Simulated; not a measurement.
# Zone-centre vibrations of Zr₂CO₂

A single layer of Zr₂CO₂ with a hexagonal cell, 4.6 Å from its lowest to its highest nuclei, with a = 3.279 Å in the plane. Zone-centre modes computed with PBEsol by linear response (a plane-wave cutoff of 420 eV and 12 × 12 × 1 k-points). Each line is drawn with a width of 12 cm⁻¹, chosen for the plot; the lines are those of transverse modes.

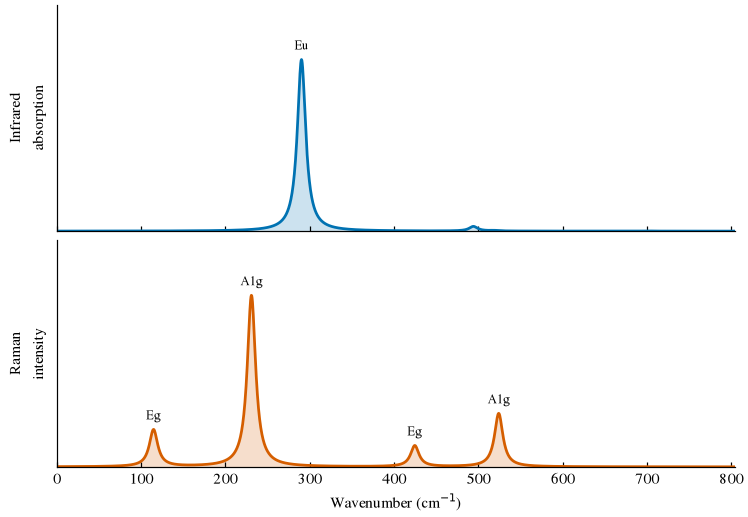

Of the 15 modes at the zone centre three are acoustic. The other 12 lie at eight frequencies. In the infrared spectrum the Eu mode at 290.2 cm⁻¹ stands out. The strongest Raman line is the A1g one at 230.8 cm⁻¹. The crystal has a centre of inversion, so no mode shows in both spectra.

```
frequency (cm⁻¹)  modes  symmetry  infrared (strongest = 100)  Raman (strongest = 100)
           114.7      2        Eg                           0                       22
           230.8      1       A1g                           0                      100
           290.2      2        Eu                         100                        0
           424.5      2        Eg                           0                       12
           494.0      2        Eu                         2.7                        0
           518.5      1       A2u                         0.3                        0
           524.0      1       A1g                           0                       31
           700.2      1       A2u                         0.1                        0
```

Measured cost: 18 min on 4 threads of Arm Neoverse V2, shared host (DFPT phonons and Raman tensors, PBEsol, Zr2CO2, 5 atoms, k-mesh 12×12×1, cutoff 420 eV).
